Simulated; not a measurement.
**C$_{3}$H$_{8}$BOP (SMILES OB(P)C1CC1): density, localisation and related maps**

Input file:

```
crystal:
  periodic: [false, false, false]
  atoms:
    - {symbol: C, position_ang: [-0.598011, -0.473287, -1.261403]}
    - {symbol: C, position_ang: [-0.316508, 0.791455, -0.448184]}
    - {symbol: C, position_ang: [0.384802, 0.596713, -1.751118]}
    - {symbol: B, position_ang: [-0.098321, -1.868527, -0.782495]}
    - {symbol: O, position_ang: [-0.828616, -2.959453, -1.176200]}
    - {symbol: P, position_ang: [1.391894, -2.054618, 0.475986]}
    - {symbol: H, position_ang: [-0.472791, -3.805408, -0.851282]}
    - {symbol: H, position_ang: [2.294406, -1.146675, -0.177219]}
    - {symbol: H, position_ang: [1.971199, -3.229889, -0.122303]}
    - {symbol: H, position_ang: [-1.563773, -0.486179, -1.796601]}
    - {symbol: H, position_ang: [0.261928, 0.682330, 0.484293]}
    - {symbol: H, position_ang: [-1.120909, 1.541142, -0.388585]}
    - {symbol: H, position_ang: [0.068781, 1.202296, -2.614881]}
    - {symbol: H, position_ang: [1.459224, 0.352157, -1.743095]}
basis:
  gaussian:
    orbitals: def2-SVPD
hamiltonian:
  xc: {name: PBE0}
output:
  forces: true
  orbitals: {seedname: orbitals}
```

Run with:

```sh
dft run input.yaml --threads 2 --pin off --max-ram 4350MiB --events-out events.jsonl --progress --plain --runs-dir runs
```

Geometry: PBE-D3(BJ)/def2-SVP.

Theory: isolated molecule in a Gaussian basis; Kohn-Sham density functional theory, functional PBE0.

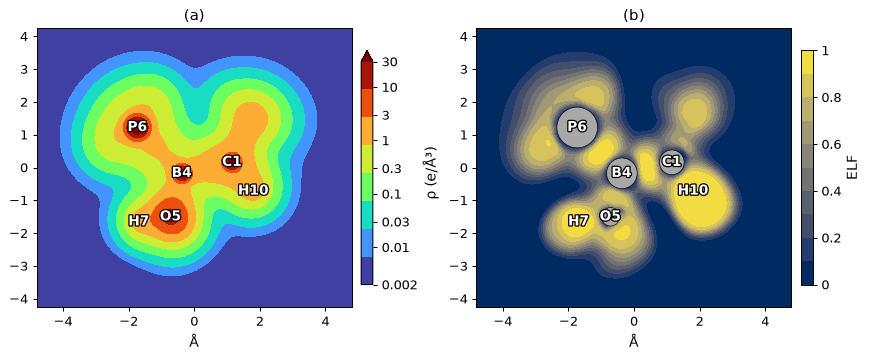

Figure 1. (a) electron density; (b) electron localisation function on the plane of atoms B4, O5 and H7. Grey discs cover the atomic cores in the ELF map.

Question: Read the bonding off the picture.

Answer: The plane passes through C, B, O, P and H nuclei.
B–O (1.37 Å): the density is about 2.1 e/Å³ at the midpoint; the ELF peaks at about 0.90 between the atoms: a polar covalent bond.
C–B (1.56 Å): the density is about 1.4 e/Å³ at the midpoint; the ELF peaks at about 1 between the atoms: a covalent bond.
B–P (1.96 Å): ρ at the midpoint is about 0.94 e/Å³; the ELF peaks at about 1 between the atoms; localised, covalent bonding.
O–H (0.97 Å): ρ at the midpoint is about 3.6 e/Å³; the ELF climbs to about 1 towards the hydrogen, as it does in any bond to H (a covalent bond by its length).
C–H (1.10 Å): the density is about 1.9 e/Å³ at the midpoint; the ELF climbs to about 1 towards the hydrogen: an ordinary covalent bond to hydrogen.
The ELF also peaks beside O5, away from the bonds: lone-pair regions.

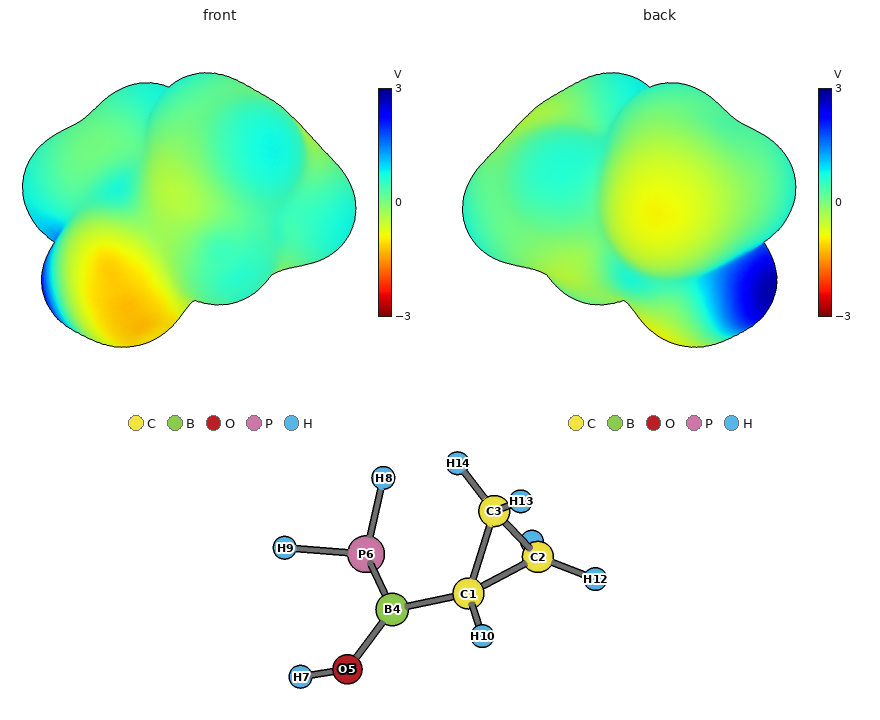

Figure 2. The molecular electrostatic potential painted on the density surface at 0.002 e/bohr³, seen from the front and from behind; the colour scale runs from red (negative) to blue (positive). The bare structure is drawn below in the same view.

Question: Where is the surface potential most negative and most positive?

Answer: The most negative region (about −1.3 V, or −30 kcal/mol for a unit charge) lies over O5, the most positive (about +2.7 V, or +62 kcal/mol for a unit charge) over H7. O5 is a likely acceptor of a hydrogen bond.

Question: How polar is the molecule by this calculation?

Answer: Its dipole moment is 0.65 D.

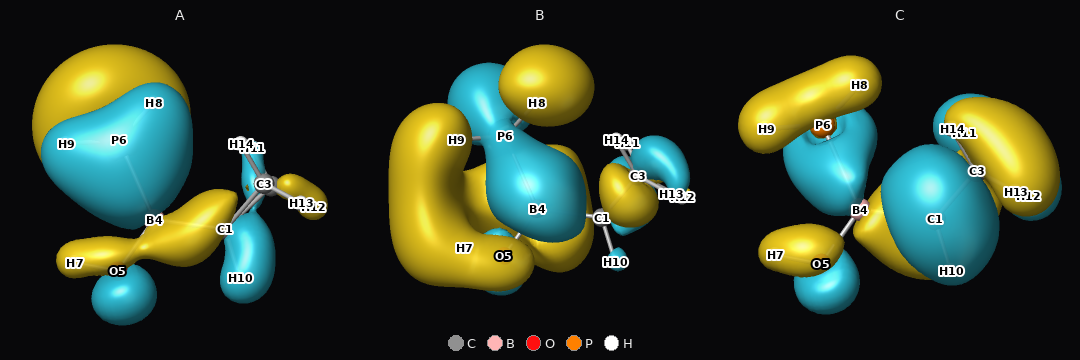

Figure 3. Three frontier orbitals at ±0.06 Å⁻³ᐟ² (yellow and cyan are the two phases), in no order.

Question: Which picture is the HOMO−1, the HOMO and the LUMO?

Answer: C is the HOMO−1 (−8.42 eV). By Hirshfeld shares it lies mainly on C1 (about 35 %), C3 (about 25 %), C2 (about 10 %), B4 (about 5 %) and P6 (about 5 %). A is the HOMO (−7.26 eV). It lies mainly on P6 (about 65 %) and B4 (about 10 %); largely a lone pair of P6. B is the LUMO (−0.30 eV). Its weight (Hirshfeld) is mainly on B4 (about 35 %), P6 (about 20 %), O5 (about 10 %), H7 (about 10 %), H9 (about 5 %) and H8 (about 5 %).

Question: What is the HOMO–LUMO gap?

Answer: 6.96 eV between the orbital energies.

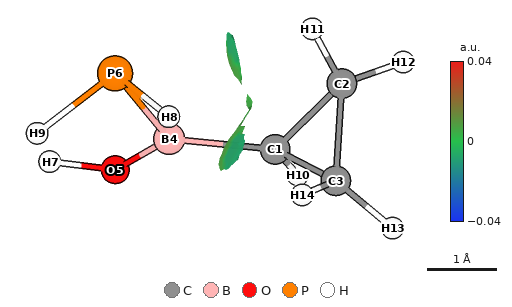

Figure 4. Non-covalent interaction (NCI) plot: the surface where the reduced density gradient is 0.4, for densities under 0.05 a.u., coloured by sign(λ₂)ρ; seen from one side.

Question: Which non-covalent interactions does the plot reveal?

Answer:
- Between H11 and C2 on one side and P6 and B4 on the other: a weak contact, attractive (blue-green) on one side and crowded (olive to red) on the other
- Between H8 on one side and H14 and C3 on the other: a weak contact, attractive (blue-green) on one side and crowded (olive to red) on the other

Time and hardware: the run behind this (14 atoms in its input) took 11 s (wall time) on 2 threads of Intel Xeon at 2.7 GHz. The host was shared with other jobs. The program was a development build.
